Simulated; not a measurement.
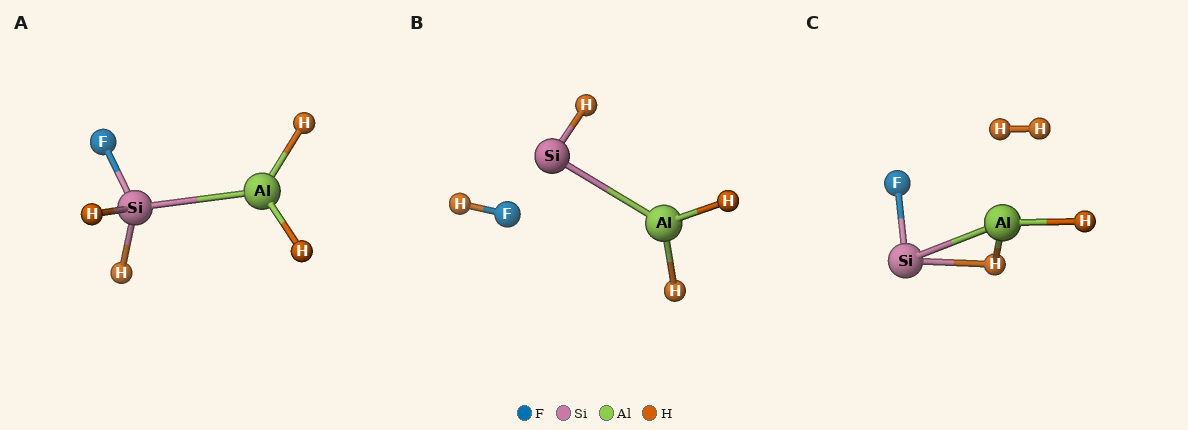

3 stationary structures of one formula. Geometries: PBE0-D4/def2-TZVP. Electronic energies: RHF-CCSD(T) (frozen core)/def2-TZVPP, without zero-point energy. No frequency run is at hand to confirm each as a minimum. Each is one conformer, not always the lowest.

### Rank them by energy, lowest first.

A is lowest (Cs); C lies 51.5 kcal/mol above it (C1), B lies 73.5 kcal/mol above it (C1).

Cost: 3 timed runs behind this (CCSD(T)/def2-TZVPP; inputs of 7 atoms) took 23 to 26 s of wall time each, on 2 threads of Arm Neoverse V2. The hosts were shared, so the times are rough. The program was a development build.
